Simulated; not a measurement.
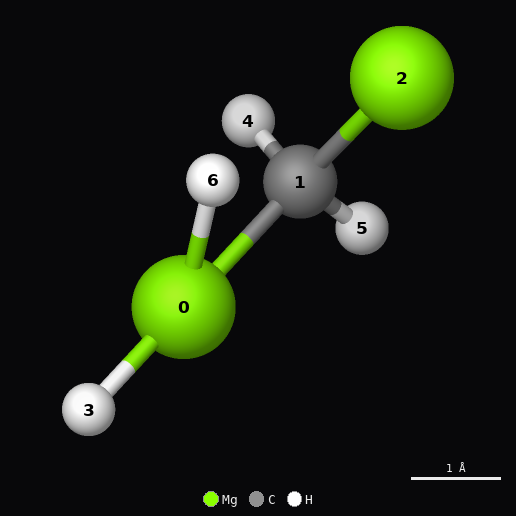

The picture shows the input geometry. Atoms are numbered from 0, in the order of the input.

Input:

```yaml
crystal:
  periodic: [false, false, false]
  atoms:
    - {symbol: Mg, position_ang: [-1.725631, 0.188274, -0.602541]}
    - {symbol: C, position_ang: [0.015784, 0.430430, 0.470837]}
    - {symbol: Mg, position_ang: [1.707794, -0.674365, 0.070996]}
    - {symbol: H, position_ang: [-3.137070, -0.068470, -1.537712]}
    - {symbol: H, position_ang: [-0.234321, 0.261927, 1.530644]}
    - {symbol: H, position_ang: [0.299192, 1.491986, 0.387214]}
    - {symbol: H, position_ang: [-0.660657, -1.140119, -0.358397]}
basis:
  gaussian: {orbitals: def2-SVP}
hamiltonian: {xc: pbe, dispersion: d4}
relax: {f_tol: 0.03, max_steps: 250}
```

It was started with:

```sh
dft run in.yaml --threads 2 --pin off --events-out ev --progress --plain --max-ram 4352MiB
```

Result (its end):

```
mean field -11976.48214812 eV, -440.1276009921 hartree, gradient 1.2e-5 eV, S^2 0.000000; 1 other end points of the search recorded, 0 dependent functions left out
the calculation of the forces begins
reference -11976.48220940 eV, -440.1276032444 hartree; 17, 17 occupied and 53, 53 virtual orbitals, 748 factors
Total energy: -11976.59304872 eV, -440.1316765141 hartree
Atom 0 at    -2.189625     0.811723    -0.402036 Å, force    -0.003132    -0.007350    -0.007528 eV/Å
Atom 1 at    -0.290894     0.508976     0.400050 Å, force    -0.002272     0.000784     0.001679 eV/Å
Atom 2 at     0.839047    -1.175834    -0.075895 Å, force     0.004174    -0.000122    -0.000874 eV/Å
Atom 3 at    -3.749578     0.997089    -1.102208 Å, force     0.002806     0.002902     0.003771 eV/Å
Atom 4 at    -0.398872     0.527337     1.513604 Å, force     0.001653     0.000249     0.001524 eV/Å
Atom 5 at     0.324978     1.403817     0.131801 Å, force     0.002027    -0.000412     0.000441 eV/Å
Atom 6 at     1.730033    -2.583446    -0.504274 Å, force    -0.005255     0.003950     0.000985 eV/Å
Dipole moment:     0.085084     0.159861     0.147667 e Å
```

The run behind this (7 atoms in its input) took 21 s (wall time) on 2 threads of Arm Neoverse V2. The host was shared, so the time is rough. The program was a development build.
